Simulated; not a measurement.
**Run report: CH2BO2 (charge −1), nudged elastic band**

- system: CH2BO2, charge −1
- method: UKS r2SCAN/def2-SVP

It belongs to a series of runs on one base structure; here: band between the two ends. Figures and captions count atoms from 1; the log counts them from 0 in places.

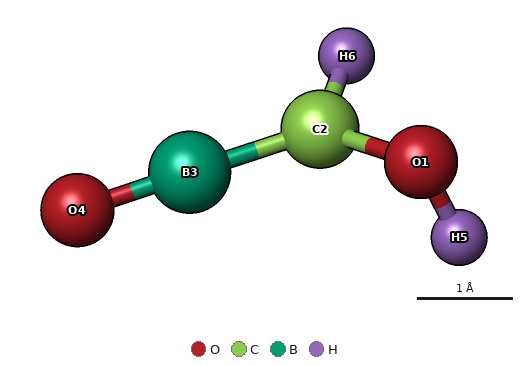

*The input geometry (ball-and-stick view, seen at a tilt; atoms are numbered from 1 in the order of the input).*

Bond lengths as drawn: B–C 1.46 Å, B–O 1.25 Å, C–H 1.10 Å, C–O 1.45 Å and H–O 0.96 Å.

## Key numbers

```csv
quantity,value
outcome,converged
"highest image above the start",3.956 eV
"highest image above the end",1.335 eV
hardware,"2 threads of Intel Xeon (Sapphire Rapids), 16 GiB of memory available, shared host"
wall time,10 min (CPU time 20 min)
peak memory,0.22 GiB
```

## Notes

Whether the highest image is a saddle point, and of what order, was not checked.

## The input
```yaml
crystal:
  periodic: [false, false, false]
  atoms:
    - { symbol: O, position_ang: [-0.46862, 0.84231, -1.06647] }
    - { symbol: C, position_ang: [0.052777, 0.383478, 0.202928] }
    - { symbol: B, position_ang: [0.60617, -0.954261, 0.376521] }
    - { symbol: O, position_ang: [1.060456, -2.10743, 0.561884] }
    - { symbol: H, position_ang: [-1.413985, 0.653548, -1.030911] }
    - { symbol: H, position_ang: [0.163203, 1.182355, 0.956038] }
total_charge: -1
magnetization:
  spin_polarized: true
basis:
  gaussian: { orbitals: def2-SVP }
hamiltonian:
  xc: r2scan
neb:
  order_check: false
  images: 7
  f_tol: 0.05
  max_iterations: 60
  final_atoms:
    - { symbol: O, position_ang: [-0.84263946, 1.01527389, -1.59565355] }
    - { symbol: C, position_ang: [-0.07646816, 0.3433094, -0.65957585] }
    - { symbol: B, position_ang: [0.38933889, -0.46489812, 0.29577548] }
    - { symbol: O, position_ang: [1.09523833, -1.14989483, 1.31590625] }
    - { symbol: H, position_ang: [-1.76151892, 0.78543131, -1.40239415] }
    - { symbol: H, position_ang: [1.19605033, -0.52922165, 2.04593182] }
  initial_path:
    images:
      - { positions_ang: [[-0.46862, 0.84231, -1.06647], [0.052777, 0.383478, 0.202928], [0.60617, -0.954261, 0.376521], [1.060456, -2.10743, 0.561884], [-1.413985, 0.653548, -1.030911], [0.163203, 1.182355, 0.956038]] }
      - { positions_ang: [[-0.54401178, 0.84412532, -1.03741988], [-0.15069211, 0.26135962, 0.20971158], [0.568768, -0.6692563, 0.55463553], [0.96248628, -1.7846039, 0.48018125], [-1.34870914, 0.57262191, -1.18930577], [0.51215975, 0.77575334, 0.9821873]] }
      - { positions_ang: [[-0.61940355, 0.84594065, -1.00836977], [-0.35416123, 0.13924125, 0.21649516], [0.53136601, -0.38425161, 0.73275007], [0.86451655, -1.4617778, 0.39847849], [-1.28343328, 0.49169583, -1.34770055], [0.8611165, 0.36915169, 1.0083366]] }
      - { positions_ang: [[-0.69479533, 0.84775597, -0.97931965], [-0.55763034, 0.01712287, 0.22327874], [0.49396401, -0.09924691, 0.9108646], [0.76654683, -1.13895171, 0.31677574], [-1.21815742, 0.41076974, -1.50609532], [1.21007325, -0.03744997, 1.03448589]] }
      - { positions_ang: [[-0.7701871, 0.8495713, -0.95026954], [-0.76109946, -0.10499551, 0.23006232], [0.45656201, 0.18575779, 1.08897914], [0.66857711, -0.81612561, 0.23507298], [-1.15288156, 0.32984365, -1.6644901], [1.55903, -0.44405162, 1.06063519]] }
      - { positions_ang: [[-0.78830019, 0.89099694, -1.11161554], [-0.58994163, 0.00708072, 0.00765278], [0.43975623, 0.02309381, 0.89067822], [0.77524241, -0.89956791, 0.5052813], [-1.3050409, 0.44374057, -1.59896611], [1.46828508, -0.46534413, 1.30695935]] }
      - { positions_ang: [[-0.80641328, 0.93242259, -1.27296154], [-0.41878381, 0.11915695, -0.21475676], [0.42295045, -0.13957017, 0.69237731], [0.88190772, -0.98301022, 0.77548961], [-1.45720024, 0.55763748, -1.53344212], [1.37754016, -0.48663664, 1.55328351]] }
      - { positions_ang: [[-0.82452637, 0.97384824, -1.43430754], [-0.24762598, 0.23123317, -0.43716631], [0.40614467, -0.30223414, 0.4940764], [0.98857302, -1.06645252, 1.04569793], [-1.60935958, 0.6715344, -1.46791814], [1.28679524, -0.50792915, 1.79960766]] }
      - { positions_ang: [[-0.84263946, 1.01527389, -1.59565355], [-0.07646816, 0.3433094, -0.65957585], [0.38933889, -0.46489812, 0.29577548], [1.09523833, -1.14989483, 1.31590625], [-1.76151892, 0.78543131, -1.40239415], [1.19605033, -0.52922165, 2.04593182]] }
```

Launch command:
```bash
dft run input.yaml --threads 2 --pin off --max-ram 3072MiB --backend cpu --events-out ev --progress --plain --runs-dir out
```

## Log
```
Engine: dft, x86_64-unknown-linux-gnu
Functional definition: r2SCAN
  parameter k0 = 0.174
  parameter k1 = 0.065
  parameter a1 = 4.9479
  exchange = r2scan_x(k0 = k0, k1 = k1, a1 = a1)
  correlation = r2scan_c
714 factors; their error is unknown
mean field evaluation 1: about -5830.2538 eV, gradient 2.3e1 eV
mean field evaluation 2: about -5827.3299 eV, gradient 3.6e1 eV
mean field evaluation 4: about -5832.5463 eV, gradient 3.0e0 eV
mean field evaluation 8: about -5832.5936 eV, gradient 4.4e-2 eV
mean field evaluation 16: about -5832.5664 eV, gradient 7.5e-6 eV
mean field -5832.56638721 eV, -214.3428612746 hartree, gradient 7.7e-6 eV, S^2 0.000000; 0 other end points of the search recorded, 0 dependent functions left out
the calculation of the forces begins
reference -5832.56639639 eV, -214.3428616117 hartree; 15, 15 occupied and 51, 51 virtual orbitals, 714 factors
714 factors; their error is unknown
mean field evaluation 32: about -5829.9447 eV, gradient 2.6e-5 eV
mean field -5829.94474477 eV, -214.2465176919 hartree, gradient 2.6e-5 eV, S^2 0.000000; 0 other end points of the search recorded, 0 dependent functions left out
[... from here on the field's lines of each further geometry are left out, up to the last ...]
NEB iter   1: max|band force component| = 5.562e1 eV/Å  barrier→ = 16.2322 eV  barrier← = 13.6105 eV  Δτ_max = 0.2000 Å  (622 SCF iters)
NEB iter   2: max|band force component| = 8.867e0 eV/Å  barrier→ = 6.2488 eV  barrier← = 3.6271 eV  Δτ_max = 0.1968 Å  (314 SCF iters)
NEB iter   3: max|band force component| = 4.799e0 eV/Å  barrier→ = 5.4548 eV  barrier← = 2.8332 eV  Δτ_max = 0.1982 Å  (322 SCF iters)
NEB iter   4: max|band force component| = 3.318e0 eV/Å  barrier→ = 4.4388 eV  barrier← = 1.8172 eV  Δτ_max = 0.1948 Å  (333 SCF iters)
NEB iter   5: max|band force component| = 3.419e0 eV/Å  barrier→ = 3.7190 eV  barrier← = 1.0974 eV  Δτ_max = 0.2000 Å  (400 SCF iters)
NEB iter   6: max|band force component| = 2.232e0 eV/Å  barrier→ = 3.6420 eV  barrier← = 1.0203 eV  Δτ_max = 0.2000 Å  (448 SCF iters)
NEB iter   7: max|band force component| = 1.930e0 eV/Å  barrier→ = 3.6868 eV  barrier← = 1.0651 eV  Δτ_max = 0.1592 Å  (382 SCF iters)
NEB iter   8: max|band force component| = 1.509e0 eV/Å  barrier→ = 3.6716 eV  barrier← = 1.0499 eV  Δτ_max = 0.2000 Å  (336 SCF iters)
NEB iter   9: max|band force component| = 1.344e0 eV/Å  barrier→ = 3.6451 eV  barrier← = 1.0235 eV  Δτ_max = 0.2000 Å  (301 SCF iters)
NEB iter  10: max|band force component| = 1.496e0 eV/Å  barrier→ = 3.5893 eV  barrier← = 0.9677 eV  Δτ_max = 0.1914 Å  (355 SCF iters)
NEB iter  11: max|band force component| = 1.125e0 eV/Å  barrier→ = 3.4429 eV  barrier← = 0.8213 eV  Δτ_max = 0.1963 Å  (320 SCF iters)
NEB iter  12: max|band force component| = 1.496e0 eV/Å  barrier→ = 3.3929 eV  barrier← = 0.7712 eV  Δτ_max = 0.0980 Å  (337 SCF iters)
NEB iter  13: max|band force component| = 6.787e-1 eV/Å  barrier→ = 3.3175 eV  barrier← = 0.6958 eV  Δτ_max = 0.1911 Å  (322 SCF iters)
NEB iter  14: max|band force component| = 5.787e-1 eV/Å  barrier→ = 3.3323 eV  barrier← = 0.7106 eV  Δτ_max = 0.1907 Å  (341 SCF iters)
NEB iter  15: max|band force component| = 8.875e-1 eV/Å  barrier→ = 3.4505 eV  barrier← = 0.8289 eV  Δτ_max = 0.0995 Å  (328 SCF iters)
NEB iter  16: max|band force component| = 7.157e-1 eV/Å  barrier→ = 3.3924 eV  barrier← = 0.7708 eV  Δτ_max = 0.1027 Å  (330 SCF iters)
NEB iter  17: max|band force component| = 9.354e-1 eV/Å  barrier→ = 3.1237 eV  barrier← = 0.5020 eV  Δτ_max = 0.0502 Å  (295 SCF iters)
NEB iter  18: max|band force component| = 7.920e-1 eV/Å  barrier→ = 3.1003 eV  barrier← = 0.4787 eV  Δτ_max = 0.0500 Å  (272 SCF iters)
NEB iter  19: max|band force component| = 2.230e0 eV/Å  barrier→ = 3.1192 eV  barrier← = 0.4976 eV  CI = image 5  Δτ_max = 0.0991 Å  (279 SCF iters)
NEB iter  20: max|band force component| = 1.823e0 eV/Å  barrier→ = 3.3512 eV  barrier← = 0.7295 eV  CI = image 5  Δτ_max = 0.1922 Å  (290 SCF iters)
NEB iter  21: max|band force component| = 1.517e0 eV/Å  barrier→ = 3.7885 eV  barrier← = 1.1669 eV  CI = image 5  Δτ_max = 0.1951 Å  (304 SCF iters)
NEB iter  22: max|band force component| = 1.353e0 eV/Å  barrier→ = 4.0316 eV  barrier← = 1.4099 eV  CI = image 5  Δτ_max = 0.1207 Å  (390 SCF iters)
NEB iter  23: max|band force component| = 1.498e0 eV/Å  barrier→ = 3.9537 eV  barrier← = 1.3321 eV  CI = image 5  Δτ_max = 0.0622 Å  (386 SCF iters)
NEB iter  24: max|band force component| = 9.210e-1 eV/Å  barrier→ = 3.9909 eV  barrier← = 1.3693 eV  CI = image 5  Δτ_max = 0.0627 Å  (340 SCF iters)
NEB iter  25: max|band force component| = 6.032e-1 eV/Å  barrier→ = 3.9808 eV  barrier← = 1.3591 eV  CI = image 5  Δτ_max = 0.0628 Å  (306 SCF iters)
NEB iter  26: max|band force component| = 2.791e-1 eV/Å  barrier→ = 3.9666 eV  barrier← = 1.3449 eV  CI = image 5  Δτ_max = 0.0836 Å  (299 SCF iters)
NEB iter  27: max|band force component| = 2.994e-1 eV/Å  barrier→ = 3.9613 eV  barrier← = 1.3397 eV  CI = image 5  Δτ_max = 0.0417 Å  (331 SCF iters)
NEB iter  28: max|band force component| = 2.308e-1 eV/Å  barrier→ = 3.9601 eV  barrier← = 1.3385 eV  CI = image 5  Δτ_max = 0.0416 Å  (388 SCF iters)
NEB iter  29: max|band force component| = 2.139e-1 eV/Å  barrier→ = 3.9576 eV  barrier← = 1.3360 eV  CI = image 5  Δτ_max = 0.0415 Å  (371 SCF iters)
NEB iter  30: max|band force component| = 1.489e-1 eV/Å  barrier→ = 3.9569 eV  barrier← = 1.3352 eV  CI = image 5  Δτ_max = 0.0417 Å  (363 SCF iters)
NEB iter  31: max|band force component| = 7.183e-1 eV/Å  barrier→ = 3.9564 eV  barrier← = 1.3348 eV  CI = image 5  Δτ_max = 0.0208 Å  (390 SCF iters)
NEB iter  32: max|band force component| = 2.295e-1 eV/Å  barrier→ = 3.9563 eV  barrier← = 1.3347 eV  CI = image 5  Δτ_max = 0.0314 Å  (280 SCF iters)
NEB iter  33: max|band force component| = 6.958e-2 eV/Å  barrier→ = 3.9563 eV  barrier← = 1.3347 eV  CI = image 5  Δτ_max = 0.0114 Å  (268 SCF iters)
the calculation of the forces begins
reference -5829.89668802 eV, -214.2447516388 hartree; 15, 15 occupied and 51, 51 virtual orbitals, 714 factors
714 factors; their error is unknown
mean field evaluation 2592: about -5828.6212 eV, gradient 1.5e0 eV
mean field -5828.61005350 eV, -214.1974686925 hartree, gradient 5.3e-6 eV, S^2 0.000000; 2 other end points of the search recorded, 0 dependent functions left out
the calculation of the forces begins
reference -5828.61006224 eV, -214.1974690135 hartree; 15, 15 occupied and 51, 51 virtual orbitals, 714 factors
NEB iter  34: max|band force component| = 3.052e-2 eV/Å  barrier→ = 3.9563 eV  barrier← = 1.3347 eV  CI = image 5  Δτ_max = 0.0000 Å  (621 SCF iters)
```

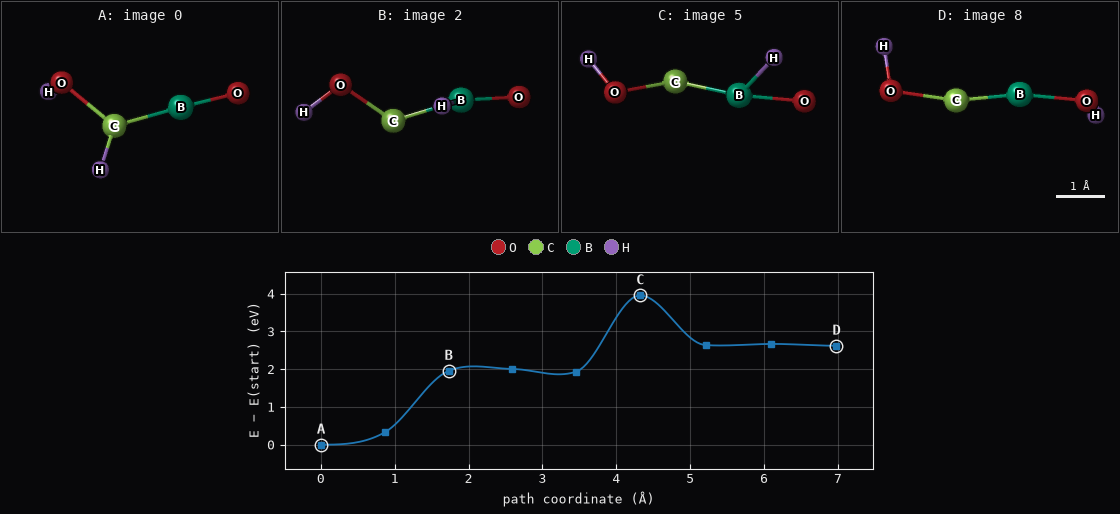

*Images of the last band (counted from 0; ball-and-stick, seen at a tilt) above the energy along the path; the line is a cubic interpolation that uses the forces.*

The highest image is number 5, 3.956 eV above the start and 1.335 eV above the end (the climbing image); the end lies 2.622 eV above the start. The path is 6.98 Å long. The band converged in 34 iterations.

```
Total energy: -5828.61006224 eV, -214.1974690135 hartree
Atom 0 at    -1.367574     0.868505    -0.738940 Å, force     0.001191    -0.001633    -0.000963 eV/Å
Atom 1 at    -0.368234    -0.074077    -0.544479 Å, force    -0.002016     0.001047     0.003100 eV/Å
Atom 2 at     0.346187    -0.566585     0.575399 Å, force     0.000110     0.002393    -0.002857 eV/Å
Atom 3 at     1.188552    -1.326444     1.355977 Å, force     0.001074    -0.003006     0.001412 eV/Å
Atom 4 at    -1.254862     1.167033    -1.649380 Å, force     0.000389     0.000239    -0.000180 eV/Å
Atom 5 at     1.455932    -0.068432     1.001415 Å, force    -0.000750     0.000960    -0.000512 eV/Å
Dipole moment:    -0.282274     0.478342    -0.333469 e Å
this run last wrote the band of iteration 34 to [file]
```

## The last band as extended XYZ (Å, eV, eV/Å)
```
6
Properties=species:S:1:pos:R:3:forces:R:3 image=0 energy=-5832.56639
O    -0.4686    0.8423   -1.0665    0.0148   0.0094  -0.0083
C     0.0528    0.3835    0.2029    0.0120   0.0022   0.0113
B     0.6062   -0.9543    0.3765   -0.0028  -0.0074   0.0019
O     1.0605   -2.1074    0.5619   -0.0053   0.0139  -0.0026
H    -1.4140    0.6535   -1.0309   -0.0181  -0.0099   0.0011
H     0.1632    1.1824    0.9560   -0.0005  -0.0082  -0.0034
6
Properties=species:S:1:pos:R:3:forces:R:3 image=1 energy=-5832.23937
O    -0.5545    0.7612   -1.1473    0.1076  -0.0537  -0.0207
C    -0.2759    0.1757    0.1459    0.5444   0.4659   0.4580
B     0.6031   -0.9719    0.3930   -0.1004  -0.5153  -0.2044
O     1.3096   -1.8702    0.8930    0.0810  -0.2466  -0.0367
H    -1.4680    1.0656   -1.0978    0.0891  -0.1134   0.1801
H     0.3857    0.8397    0.8131   -0.7217   0.4630  -0.3763
6
Properties=species:S:1:pos:R:3:forces:R:3 image=2 energy=-5830.61086
O    -0.6152    0.7941   -1.1367    0.3146  -0.2459  -0.5988
C    -0.5972   -0.1193   -0.1479   -0.1973   0.2860   0.5452
B     0.6707   -0.6508    0.5234    0.0138  -0.1547  -0.1002
O     1.2879   -1.6988    0.9170    0.2385  -0.0064  -0.1012
H    -1.5258    1.1075   -1.2245   -0.0249   0.1417   0.2101
H     0.7795    0.5673    1.0686   -0.3447  -0.0208   0.0448
6
Properties=species:S:1:pos:R:3:forces:R:3 image=3 energy=-5830.55967
O    -0.7886    1.0024   -0.6985   -0.0173   0.0083   0.0179
C    -0.5591   -0.3260   -0.4877    0.0103  -0.0071  -0.0188
B     0.6490   -0.5662    0.5889    0.0008  -0.0048   0.0079
O     0.9574   -1.7033    1.1011   -0.0071   0.0081   0.0048
H    -1.5058    1.0550   -1.3462    0.0048  -0.0015  -0.0033
H     1.2471    0.5382    0.8426    0.0086  -0.0030  -0.0085
6
Properties=species:S:1:pos:R:3:forces:R:3 image=4 energy=-5830.62964
O    -1.2186    0.8480   -0.5361    0.2854  -0.1248   0.1860
C    -0.1892   -0.0541   -0.5749    0.2535  -0.0589  -0.0603
B     0.4769   -0.7108    0.6299    0.2153  -0.1521   0.1271
O     0.9113   -1.6970    1.3139   -0.4419  -0.4455   0.1065
H    -1.2318    1.2615   -1.4142    0.0419  -0.0366   0.2020
H     1.2515    0.3523    0.5815   -0.3542   0.8179  -0.5615
6
Properties=species:S:1:pos:R:3:forces:R:3 image=5 energy=-5828.61005
O    -1.3676    0.8685   -0.7389    0.0012  -0.0016  -0.0010
C    -0.3682   -0.0741   -0.5445   -0.0020   0.0010   0.0031
B     0.3462   -0.5666    0.5754    0.0001   0.0024  -0.0029
O     1.1886   -1.3264    1.3560    0.0011  -0.0030   0.0014
H    -1.2549    1.1670   -1.6494    0.0004   0.0002  -0.0002
H     1.4559   -0.0684    1.0014   -0.0008   0.0010  -0.0005
6
Properties=species:S:1:pos:R:3:forces:R:3 image=6 energy=-5829.92673
O    -1.1800    1.1485   -1.1485   -0.0333   0.0123  -0.0265
C    -0.4622    0.2560   -0.3688    0.0234   0.0643  -0.0077
B     0.1420   -0.2838    0.6965   -0.0284  -0.0029  -0.0146
O     1.0202   -0.9813    1.5602    0.0142  -0.0037  -0.0470
H    -1.4169    0.6578   -1.9443   -0.0409  -0.0194  -0.0070
H     1.8968   -0.7972    1.2048    0.0650  -0.0506   0.1029
6
Properties=species:S:1:pos:R:3:forces:R:3 image=7 energy=-5829.89668
O    -0.9020    1.1294   -1.4544   -0.0024   0.0010   0.0038
C    -0.3629    0.4479   -0.3712   -0.0037  -0.0022   0.0019
B     0.3255   -0.4268    0.3753   -0.0024   0.0027   0.0045
O     0.9032   -1.1215    1.4704   -0.0018   0.0019   0.0035
H    -1.6499    0.5919   -1.7437    0.0056  -0.0006  -0.0067
H     1.6861   -0.6209    1.7237    0.0048  -0.0027  -0.0070
6
Properties=species:S:1:pos:R:3:forces:R:3 image=8 energy=-5829.94474
O    -0.8426    1.0153   -1.5957   -0.0024   0.0020  -0.0038
C    -0.0765    0.3433   -0.6596   -0.0018  -0.0029   0.0008
B     0.3893   -0.4649    0.2958    0.0013   0.0023   0.0006
O     1.0952   -1.1499    1.3159    0.0010  -0.0006   0.0003
H    -1.7615    0.7854   -1.4024    0.0034  -0.0002   0.0025
H     1.1961   -0.5292    2.0459   -0.0015  -0.0005  -0.0003
```
